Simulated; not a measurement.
**TaSi3: one candidate of a structure search**

The task: take a trial cell of TaSi3 to zero force and stress.

Computed with an electronic-structure code (DFT PBE, scalar-relativistic, plane waves, PAW, unless a step's input says otherwise).

## 1. The starting structure

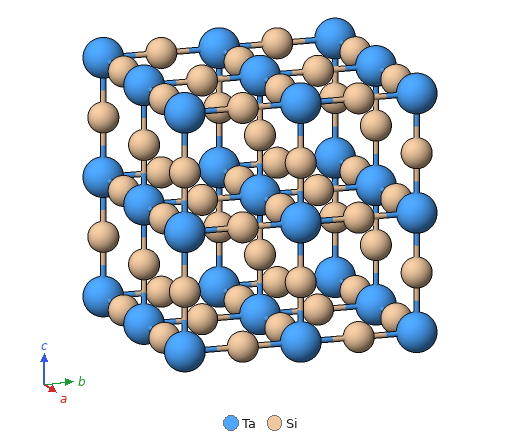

Start, viewed slightly off an axis; tantalum blue, silicon light orange. 2×2×2 cells are drawn. Atoms on the faces are drawn again on the opposite ones.

Structure file:

```
CELL_PARAMETERS angstrom
3.90156 0.00000 0.00000
0.00000 3.90156 0.00000
0.00000 0.00000 3.90156
ATOMIC_POSITIONS crystal
Ta 0.00000 0.00000 0.00000
Si 0.50000 0.00000 0.00000
Si 0.00000 0.50000 0.00000
Si 0.00000 0.00000 0.50000
```

The cell is invented: random cell by space group and Wyckoff sites (Pm-3m, No. 221). Lengths come from tabulated atomic sizes and are only a guess.

## 2. A first look at the guess

input.yaml

```yaml
crystal:
  lattice:
    - [3.9015636, 0.0, 0.0]
    - [0.0, 3.9015636, 0.0]
    - [0.0, 0.0, 3.9015636]
  atoms:
    - { symbol: Ta, position: [0.0, 0.0, 0.0] }
    - { symbol: Si, position: [0.5, 0.0, 0.0] }
    - { symbol: Si, position: [0.0, 0.5, 0.0] }
    - { symbol: Si, position: [0.0, 0.0, 0.5] }
basis:
  ecutwfc: 420
kpoints:
  mp_grid: { grid: [4, 4, 4] }
hamiltonian:
  xc: pbe
scf:
  occupations: { method: gaussian, width: 0.1 }
  lower_state_search: "off"
output:
  forces: true
  stress: true
  eigenvalues: true
```

Command:

```console
dft run input.yaml --threads 1 --pin off --max-ram 2560MiB --backend cpu --events-out ev --progress --plain --runs-dir out
```

The program printed (excerpt; [...] marks lines left out):

```text
[...]
SCF converged after 6 iterations
Free energy (F): -11822.439386 eV
[...]
E sigma→0 (E₀):  -11822.433817 eV
Entropy (-TS):   -0.011139 eV (-2.785 meV/atom)
Fermi energy:    12.374668 eV
[...]
--- Forces (eV/Å), atoms counted from 1 ---
  atom   1  Ta    -0.00000000     0.00000000     0.00000000
  atom   2  Si    -0.00000000     0.00000000     0.00000000
  atom   3  Si    -0.00000000    -0.00000000    -0.00000000
  atom   4  Si    -0.00000000     0.00000000     0.00000000
[...]
--- Stress (GPa, compression-positive) ---
      132.363564       0.000000       0.000000
        0.000000     132.363564       0.000000
        0.000000       0.000000     132.363564
  P = ⅓ Tr σ = 132.3636 GPa (1323.636 kbar)
--- Band table (eV; the first three rows and the last of 10) ---
  k-point 0: bands = ["-52.9332", "-20.7269", "-20.7269", "-20.7269", "0.2937", "4.9343", "4.9343", "10.4976", "10.4976", "10.4976", "10.6803", "10.6803", "10.6803", "15.5876", "15.5876", "15.5876", "16.7376"]
[...]
```

Run time: 0.57 s. Hardware: 1 thread of Intel Xeon 6975P-C (Granite Rapids), shared host; peak memory 0.33 GiB.

From the probe: pressure 132.4 GPa, largest force 0.00 eV/Å, gap on this mesh none (metal). A cheap, loose relaxation comes first.

## 3. Coarse relaxation

Changes to input.yaml since step 2:

```diff
@@ -23 +23,6 @@
   eigenvalues: true
+relax:
+  adjacent_minimum: "off"
+  f_tol: 0.04
+  max_steps: 70
+  cell: { stress_tol: 0.4 }
```

Command:

```console
dft run input.yaml --threads 1 --pin off --max-ram 2560MiB --backend cpu --events-out ev --progress --plain --runs-dir out
```

The program printed:

```text
Warning: RAYON_NUM_THREADS=1 ignored (pool sized by the plan → 1); use --threads N
Engine: dft, x86_64-unknown-linux-gnu
Pseudopotentials: kind: paw
Pseudopotential: Ta, paw, valence charge 13, recommended cutoff 420 eV (normal), Ta.paw
Pseudopotential: Si, paw, valence charge 4, recommended cutoff 420 eV (normal), Si.paw
Functional definition: PBE
  parameter kappa = 0.804
  parameter beta = 0.06672455060314922
  exchange = pbe_x(kappa = kappa, mu = beta*pi^2/3)
  correlation = pbe_c(beta = beta)
Crystal: 4 atoms, lattice volume = 59.390 Å³
Basis set: ecut = 420 eV, 1189 PW (Γ), exchange–correlation on 54×54×54 points (8 copies of the dense FFT grid, shifted against one another)
Bands: 17, of which v1, the nominal top of the filled ones, is band 13 counted from 1 (12 counted from 0)
Symmetry: 48 space group operations
Space group: Pm-3m (ITA 221), of the structure as read, at distance tolerance 3.9e-5 Å
k-points: 10 of 64
Non-local potential: Ta, projectors of the file, l = 0: 3, l = 1: 2, l = 2: 2, l = 3: 1
Non-local potential: Si, projectors of the file, l = 0: 2, l = 1: 2, l = 2: 2
PAW form: soft (Blöchl's): semilocal exchange-correlation on the pseudo side does not see the compensation charge
PAW one-centre angular grid: Ta, 590 points (default); XC on 64 Gauss nodes
PAW one-centre angular grid: Si, 110 points (default); XC on 64 Gauss nodes
Initial density: superposition of atomic densities (neutral atoms: chi_scale 0, normalization atom), corrected by the library's trained network
Initial wavefunctions: pseudopotential atomic-orbital guess
Functional: x = pbe(κ = 0.804, μ = 0.2195149727645171), c = pbe(β = 0.06672455060314922)
SCF iter   1: F=—  HF=-11822.541026 eV  |F-HF|=—  |Δ(HF+E_count)|=         —  Δρ=1.92e-2  dr2=3.58e-1  ethr=1.77e-3  ⟨swp⟩=5.6  Hψ=1003  notcnv=0
preconditioner: auto → LDOS  [insulator: Δε(μ)=0.201 eV  Ē_g=8.496 eV  σ=0.100 eV  W_gap=0.78  n_scr=18 (ndim 8)  ℏωp=19.9 eV  f_vac=0.011  D(μ)=1.68/eV (n_scr^D=6)  ε∞_Penn≈6.5  β→1.0]
SCF iter   2: F=—  HF=-11822.445814 eV  |F-HF|=—  |Δ(HF+E_count)|=   9.52e-2  Δρ=6.33e-3  dr2=3.64e-2  ethr=1.43e-3  ⟨swp⟩=3.3  Hψ=390  notcnv=0  defer=3
SCF iter   3: F=—  HF=-11822.439519 eV  |F-HF|=—  |Δ(HF+E_count)|=   6.30e-3  Δρ=1.29e-3  dr2=1.18e-3  ethr=1.46e-4  ⟨swp⟩=2.0  Hψ=259  notcnv=0  defer=3
SCF iter   4: F=—  HF=-11822.439585 eV  |F-HF|=—  |Δ(HF+E_count)|=   6.58e-5  Δρ=2.67e-4  dr2=3.92e-5  ethr=4.74e-6  ⟨swp⟩=2.2  Hψ=245  notcnv=0  defer=3
SCF iter   5: F=—  HF=-11822.439385 eV  |F-HF|=—  |Δ(HF+E_count)|=   1.99e-4  Δρ=3.81e-5  dr2=1.31e-6  ethr=1.57e-7  ⟨swp⟩=2.0  Hψ=262  notcnv=0  defer=3
SCF iter   6: F=-11822.439386 eV  HF=-11822.439386 eV  |F-HF|=1.28e-8  |Δ(HF+E_count)|=   8.79e-7  Δρ=4.18e-6  dr2=7.81e-9  ethr=4.00e-10  ⟨swp⟩=8.2  Hψ=930  notcnv=0
SCF 1 converged in 6 iterations: F = -11822.439386 eV  dr2 = 7.81e-9
relax step   1: F+E_penalty+E_count = -11822.43938594 eV  Δ(F+E_penalty+E_count) = +0.000e0 eV  max|allowed force component| = 1.118e-29 eV/Å  Δτ_max = 0.0000 Å  P = +132.364 GPa  Ω = 59.390 Å³  (6 SCF iters, dr2 threshold 1.00e-7 eV, accepted)
Crystal: 4 atoms, lattice volume = 68.507 Å³
Basis set: ecut = 420 eV, 1357 PW (Γ), exchange–correlation on 54×54×54 points (8 copies of the dense FFT grid, shifted against one another)
Initial density: handed on by an earlier stage of this run
Initial wavefunctions: those handed on with the density
SCF iter   1: F=—  HF=-11828.749603 eV  |F-HF|=—  |Δ(HF+E_count)|=         —  Δρ=2.72e-2  dr2=1.38e0  ethr=3.10e-3  ⟨swp⟩=7.0  Hψ=974  notcnv=0
preconditioner: auto → LDOS  [metal: Δε(μ)=0.075 eV  Ē_g=7.757 eV  σ=0.100 eV  W_gap=0.36  n_scr=18 (ndim 8)  ℏωp=18.5 eV  f_vac=0.057  D(μ)=2.50/eV (n_scr^D=18)  β→1.0]
SCF iter   2: F=—  HF=-11828.417290 eV  |F-HF|=—  |Δ(HF+E_count)|=   3.32e-1  Δρ=1.33e-2  dr2=8.61e-2  ethr=3.10e-3  ⟨swp⟩=3.0  Hψ=383  notcnv=0  defer=3
SCF iter   3: F=—  HF=-11828.406634 eV  |F-HF|=—  |Δ(HF+E_count)|=   1.07e-2  Δρ=2.15e-3  dr2=3.86e-3  ethr=3.45e-4  ⟨swp⟩=2.0  Hψ=324  notcnv=0  defer=3
SCF iter   4: F=—  HF=-11828.406233 eV  |F-HF|=—  |Δ(HF+E_count)|=   4.01e-4  Δρ=3.07e-4  dr2=9.40e-5  ethr=1.54e-5  ⟨swp⟩=2.4  Hψ=277  notcnv=0  defer=3
SCF iter   5: F=—  HF=-11828.406077 eV  |F-HF|=—  |Δ(HF+E_count)|=   1.57e-4  Δρ=4.10e-5  dr2=1.99e-6  ethr=3.76e-7  ⟨swp⟩=2.5  Hψ=290  notcnv=0  defer=3
SCF iter   6: F=-11828.406077 eV  HF=-11828.406077 eV  |F-HF|=2.42e-9  |Δ(HF+E_count)|=   1.28e-7  Δρ=5.21e-6  dr2=8.76e-9  ethr=1.60e-9  ⟨swp⟩=8.2  Hψ=917  notcnv=0
SCF 2 converged in 6 iterations: F = -11828.406077 eV  dr2 = 8.76e-9
relax step   2: F+E_penalty+E_count = -11828.40607673 eV  Δ(F+E_penalty+E_count) = -5.967e0 eV  max|allowed force component| = 5.440e-30 eV/Å  Δτ_max = 0.0000 Å  P = +81.335 GPa  Ω = 68.507 Å³  energy of the carried Pulay correction = -2.902e-3 eV  (6 SCF iters, dr2 threshold 4.00e-7 eV, accepted)
Crystal: 4 atoms, lattice volume = 78.511 Å³
Basis set: ecut = 420 eV, 1551 PW (Γ), exchange–correlation on 54×54×54 points (8 copies of the dense FFT grid, shifted against one another)
SCF iter   1: F=—  HF=-11832.714399 eV  |F-HF|=—  |Δ(HF+E_count)|=         —  Δρ=2.57e-2  dr2=1.52e0  ethr=3.10e-3  ⟨swp⟩=6.6  Hψ=943  notcnv=0
preconditioner: auto → LDOS  [metal: Δε(μ)=0.080 eV  Ē_g=7.218 eV  σ=0.100 eV  W_gap=0.41  n_scr=18 (ndim 8)  ℏωp=17.3 eV  f_vac=0.070  D(μ)=1.59/eV (n_scr^D=6)  β→1.0]
SCF iter   2: F=—  HF=-11832.452673 eV  |F-HF|=—  |Δ(HF+E_count)|=   2.62e-1  Δρ=1.92e-2  dr2=5.99e-1  ethr=3.10e-3  ⟨swp⟩=3.0  Hψ=409  notcnv=0  defer=3
SCF iter   3: F=—  HF=-11832.332564 eV  |F-HF|=—  |Δ(HF+E_count)|=   1.20e-1  Δρ=2.46e-3  dr2=4.69e-3  ethr=2.39e-3  ⟨swp⟩=2.2  Hψ=295  notcnv=0  defer=3
SCF iter   4: F=—  HF=-11832.333205 eV  |F-HF|=—  |Δ(HF+E_count)|=   6.41e-4  Δρ=5.28e-4  dr2=2.25e-4  ethr=1.87e-5  ⟨swp⟩=2.2  Hψ=305  notcnv=0  defer=3
SCF iter   5: F=—  HF=-11832.333272 eV  |F-HF|=—  |Δ(HF+E_count)|=   6.72e-5  Δρ=7.36e-5  dr2=2.71e-6  ethr=9.00e-7  ⟨swp⟩=2.2  Hψ=239  notcnv=0  defer=3
SCF iter   6: F=-11832.333275 eV  HF=-11832.333275 eV  |F-HF|=5.67e-8  |Δ(HF+E_count)|=   3.09e-6  Δρ=1.62e-5  dr2=2.25e-7  ethr=1.60e-9  ⟨swp⟩=8.1  Hψ=896  notcnv=0
SCF 3 converged in 6 iterations: F = -11832.333275 eV  dr2 = 2.25e-7
relax step   3: F+E_penalty+E_count = -11832.33327496 eV  Δ(F+E_penalty+E_count) = -3.927e0 eV  max|allowed force component| = 2.285e-31 eV/Å  Δτ_max = 0.0000 Å  P = +47.903 GPa  Ω = 78.511 Å³  energy of the carried Pulay correction = -5.649e-3 eV  (6 SCF iters, dr2 threshold 4.00e-7 eV, accepted)
[... 10 lines left out ...]
relax step   4: F+E_penalty+E_count = -11834.78823311 eV  Δ(F+E_penalty+E_count) = -2.455e0 eV  max|allowed force component| = 1.972e-31 eV/Å  Δτ_max = 0.0000 Å  P = +25.522 GPa  Ω = 89.445 Å³  energy of the carried Pulay correction = -8.237e-3 eV  (6 SCF iters, dr2 threshold 4.00e-7 eV, accepted)
[... 11 lines left out ...]
relax step   5: F+E_penalty+E_count = -11836.08937294 eV  Δ(F+E_penalty+E_count) = -1.301e0 eV  max|allowed force component| = 2.147e-31 eV/Å  Δτ_max = 0.0000 Å  P = +9.981 GPa  Ω = 101.667 Å³  energy of the carried Pulay correction = -1.073e-2 eV  (7 SCF iters, dr2 threshold 4.00e-7 eV, accepted)
[... 11 lines left out ...]
relax step   6: F+E_penalty+E_count = -11836.48294037 eV  Δ(F+E_penalty+E_count) = -3.936e-1 eV  max|allowed force component| = 9.399e-32 eV/Å  Δτ_max = 0.0000 Å  P = +0.495 GPa  Ω = 114.956 Å³  energy of the carried Pulay correction = -1.306e-2 eV  (7 SCF iters, dr2 threshold 4.00e-7 eV, accepted)
[... 9 lines left out ...]
relax step   7: F+E_penalty+E_count = -11836.48414420 eV  Δ(F+E_penalty+E_count) = -1.204e-3 eV  max|allowed force component| = 3.459e-30 eV/Å  Δτ_max = 0.0000 Å  P = -0.016 GPa  Ω = 115.861 Å³  energy of the carried Pulay correction = -1.321e-2 eV  (5 SCF iters, dr2 threshold 4.00e-7 eV, accepted)
[... 11 lines left out ...]
relax step   8: F+E_penalty+E_count = -11836.62704549 eV  Δ(F+E_penalty+E_count) = -1.429e-1 eV  max|allowed force component| = 3.118e-30 eV/Å  Δτ_max = 0.0000 Å  P = +1.003 GPa  Ω = 115.861 Å³  stress off target by 1.00e0 GPa  SCF on the basis re-selected at this cell (its energy is not comparable with the rows above)  (6 SCF iters)
[... 12 lines left out ...]
relax step   9: F+E_penalty+E_count = -11836.63287950 eV  Δ(F+E_penalty+E_count) = -5.834e-3 eV  max|allowed force component| = 2.075e-31 eV/Å  Δτ_max = 0.0000 Å  P = +0.087 GPa  Ω = 117.660 Å³  energy of the carried Pulay correction = -2.476e-4 eV  (5 SCF iters, dr2 threshold 4.00e-7 eV, accepted)
iter 1 solved again at ethr=1.60e-7 eV; its pass at ethr=3.10e-3 eV (dr2=4.00e-5 eV) is discarded
SCF iter   1: F=—  HF=-11836.632522 eV  |F-HF|=—  |Δ(HF+E_count)|=         —  Δρ=8.84e-5  dr2=2.90e-7  ethr=1.60e-7  ⟨swp⟩=3.7  Hψ=1460  notcnv=0
preconditioner: auto → LDOS  [metal: Δε(μ)=0.077 eV  Ē_g=5.817 eV  σ=0.100 eV  W_gap=0.41  n_scr=18 (ndim 8)  ℏωp=14.1 eV  f_vac=0.087  D(μ)=3.66/eV (n_scr^D=26)  β→1.0]
SCF iter   2: F=—  HF=-11836.633124 eV  |F-HF|=—  |Δ(HF+E_count)|=   6.02e-4  Δρ=5.42e-6  dr2=6.91e-8  ethr=1.16e-9  ⟨swp⟩=3.0  Hψ=300  notcnv=0
SCF iter   3: F=—  HF=-11836.633124 eV  |F-HF|=—  |Δ(HF+E_count)|=   4.72e-7  Δρ=2.18e-6  dr2=5.68e-9  ethr=2.76e-10  ⟨swp⟩=2.6  Hψ=239  notcnv=0
SCF iter   4: F=-11836.633125 eV  HF=-11836.633125 eV  |F-HF|=7.59e-10  |Δ(HF+E_count)|=   7.59e-8  Δρ=6.60e-7  dr2=1.40e-9  ethr=1.02e-11  ⟨swp⟩=6.7  Hψ=782  notcnv=0
SCF 10 converged in 4 iterations: F = -11836.633125 eV  dr2 = 1.40e-9
relax step  10: F+E_penalty+E_count = -11836.63312451 eV  Δ(F+E_penalty+E_count) = -2.450e-4 eV  max|allowed force component| = 2.547e-31 eV/Å  Δτ_max = 0.0000 Å  P = +0.087 GPa  Ω = 117.660 Å³  stress off target by 8.72e-2 GPa  SCF on the basis re-selected at this cell (its energy is not comparable with the rows above)  (4 SCF iters)
basis re-selected at this cell: Δ(F+E_penalty+E_count) = -2.450e-4 eV, ΔP = +0.000 GPa vs the last step (what re-selecting the basis moved, of the pressure what is left beyond the Pulay correction that the steps carried, after the strain that the cell walked since its last selection, with what the two solves' SCF thresholds leave and, on support functions, any second-order correction that the steps lacked; it is no measure of the basis error at this ecutwfc). This SCF's stress stands 8.72e-2 GPa from its target on what of the cell is left free (relax.cell.stress_tol is 4.00e-1 GPa) and its largest allowed force component is 2.55e-31 eV/Å (relax.f_tol is 4.00e-2 eV/Å): within both
SCF converged after 4 iterations
Free energy (F): -11836.633125 eV
Harris-Foulkes:  -11836.633125 eV  (|F-HF|=7.59e-10)
Internal energy: -11836.614837 eV  (E = F + TS)
E sigma→0 (E₀):  -11836.623981 eV
Entropy (-TS):   -0.018288 eV (-4.572 meV/atom)
Fermi energy:    4.580033 eV
--- Per-component energies (eV) ---
  E_band       = -284.037633
  E_kinetic    = 478.596020
  E_local      = -1731.063308  (includes V_loc(G=0)·N_el)
  E_nonlocal   = 94.348079
  E_hartree    = 666.186278
  E_xc         = -379.743682
  E_vxc        = -338.108817  (∫ρ·V_xc dr)
  E_paw        = -9934.153300  (= ΣΔE_a)
  E_vpaw       = -120.183960  (= ΣTr[D̂ρ^β])
  E_aug_tail   = 0.000196  (compensation charges beyond the density's cutoff)
  E_ewald      = -1030.785120
  E_smearing   = -0.018288  (= −TS)
  E_closure    = -0.000000  (closes the sum)
  Σ components = -11836.633125   (vs F -11836.633125, Δ=0.00e0)
--- Forces (eV/Å), atoms counted from 1 ---
  atom   1  Ta    -0.00000000     0.00000000     0.00000000
  atom   2  Si    -0.00000000    -0.00000000     0.00000000
  atom   3  Si    -0.00000000     0.00000000    -0.00000000
  atom   4  Si     0.00000000     0.00000000    -0.00000000
  max |Σ_I F_I| component: 3.29e-31 eV/Å
--- Stress (GPa, compression-positive) ---
        0.087195       0.000000      -0.000000
        0.000000       0.087195       0.000000
       -0.000000       0.000000       0.087195
  P = ⅓ Tr σ = 0.0872 GPa (0.872 kbar)
--- Band table (eV; the first three rows and the last of 10) ---
  k-point 0: bands = ["-62.2026", "-28.8889", "-28.8889", "-28.8889", "-4.7358", "-1.9040", "-1.9040", "2.8030", "2.8030", "2.8030", "4.7120", "4.7120", "4.7120", "6.3179", "6.3179", "6.3179", "7.6142"]
  k-point 1: bands = ["-62.2025", "-28.8924", "-28.8888", "-28.8888", "-4.4365", "-1.9976", "-1.8592", "2.1968", "2.8823", "2.8823", "4.0199", "4.0199", "4.7466", "5.7006", "5.9505", "7.0867", "7.0867"]
  k-point 2: bands = ["-62.2024", "-28.8959", "-28.8888", "-28.8888", "-4.0412", "-2.2149", "-1.8127", "1.7991", "3.0381", "3.0381", "3.5070", "3.5070", "4.7820", "4.9320", "5.2514", "7.3746", "7.3746"]
  k-point 9: bands = ["-62.2021", "-28.8957", "-28.8957", "-28.8957", "-1.7259", "-1.7259", "-1.7259", "-0.2465", "1.5319", "1.5319", "1.5319", "2.4151", "2.4151", "7.8679", "8.6744", "8.6744", "8.6744"]
--- Relaxed structure (8 steps of the walk, 8 accepted, 2 SCFs on fresh bases) ---
  F+E_penalty+E_count = -11836.63312451 eV   max|allowed force component| = 2.547e-31 eV/Å   (the final SCF, on the basis selected at the relaxed cell)
  cell:  # Å, volume = 117.6604 Å³
    - [4.900158469872816, 5.135813185032628e-34, 4.814824860968088e-34]
    - [3.081487911019577e-33, 4.900158469872816, 3.8518598887744713e-34]
    - [4.814824860968088e-34, 3.8518598887744713e-34, 4.9001584698728164]
  atoms:
    - { symbol: Ta, position: [-8.761937524964703e-34, 4.60721597556789e-34, 3.290868553977751e-35] }
    - { symbol: Si, position: [0.5, -5.265389686363318e-34, -3.2908685539774293e-35] }
    - { symbol: Si, position: [3.578819552450128e-34, 0.5, 6.581737107953864e-35] }
    - { symbol: Si, position: [7.69240524492147e-34, 3.2908685539770936e-35, 0.5] }
```

It took 6.8 s on 1 thread of Intel Xeon 6975P-C (Granite Rapids), shared host; peak memory 0.4 GiB.

Relaxation path:

| step | E - E(step 1) (eV/cell) | largest force component (eV/Å) | pressure (GPa) | volume (Å³) |
| --- | --- | --- | --- | --- |
| 1 | 0.0000 | 0.0000 | 132.36 | 59.39 |
| 2 | -5.9667 | 0.0000 | 81.34 | 68.51 |
| 3 | -9.8939 | 0.0000 | 47.90 | 78.51 |
| 4 | -12.3488 | 0.0000 | 25.52 | 89.44 |
| 5 | -13.6500 | 0.0000 | 9.98 | 101.67 |
| 6 | -14.0436 | 0.0000 | 0.50 | 114.96 |
| 7 | -14.0448 | 0.0000 | -0.02 | 115.86 |
| 8 | -14.1877 | 0.0000 | 1.00 | 115.86 |
| 9 | -14.1935 | 0.0000 | 0.09 | 117.66 |
| 10 | -14.1937 | 0.0000 | 0.09 | 117.66 |

Step 1 is the start. Steps 8, 10 each repeat the geometry before them on a plane-wave basis chosen anew, so the energy can jump there without any move.

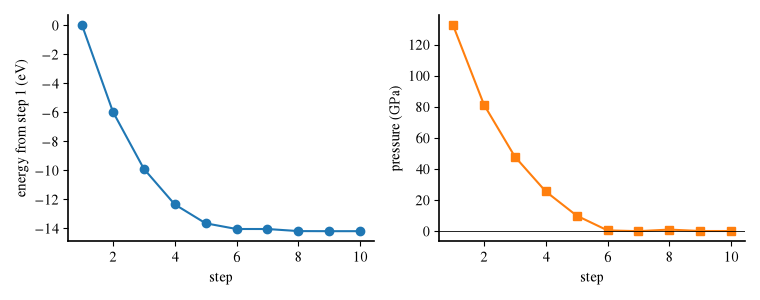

Energy and pressure along the relaxation.

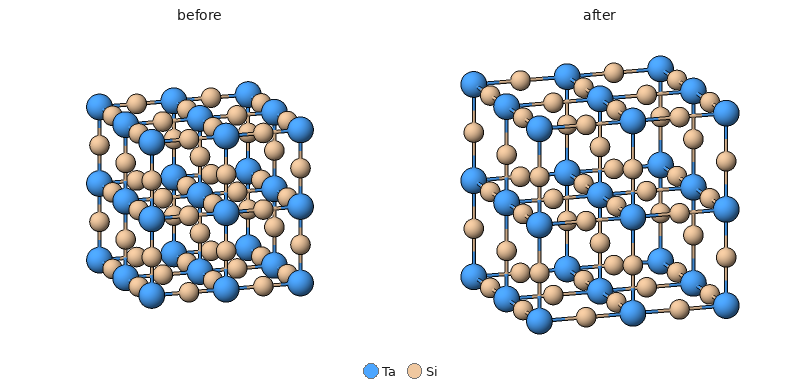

Before and after, at one scale.

|  | before | after | change |
| --- | --- | --- | --- |
| a (Å) | 3.902 | 4.900 | +25.6 % |
| b (Å) | 3.902 | 4.900 | +25.6 % |
| c (Å) | 3.902 | 4.900 | +25.6 % |
| volume (Å³/atom) | 14.85 | 29.42 | +98.1 % |
| shortest distance (Å) | 1.951 | 2.450 | +25.6 % |
| space group (0.01 Å) | Pm-3m | Pm-3m | same |

The run keeps the 48 symmetry operations of the start, so it could not have lowered the symmetry.

(Part 1 of 2 ends here.)
